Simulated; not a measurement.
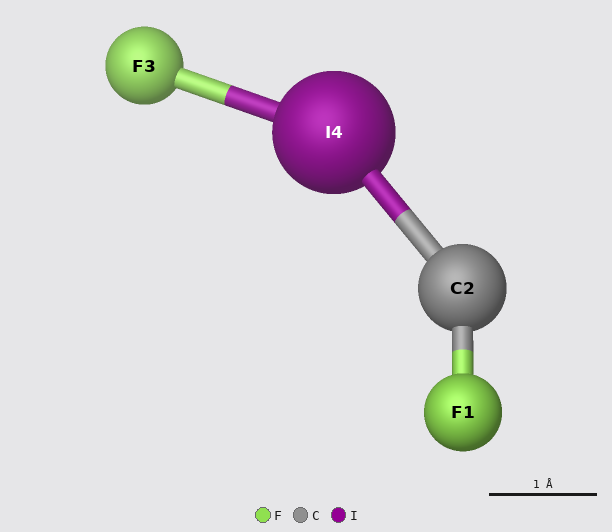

Orthographic view with a scale bar. The species has charge +1 and is a spin singlet. Computed geometry: PBE-D4/def2-SVP optimisation. No frequency run is at hand to confirm it as a minimum.

Write Cartesian coordinates in Å in the frame of the picture: x to the right, y up, z towards the viewer, origin at the mean of the atomic positions.

```xyz
4
CF2I
F    1.06  -1.77   0.76
C    1.05  -0.60   0.38
F   -1.95   1.50  -0.82
I   -0.16   0.87  -0.31
```

Cost: the calculation behind this (4 atoms in its input) took 5.5 s of wall time on 2 threads of Intel Xeon Platinum 8259CL. The host was shared with other jobs. The program was a development build.
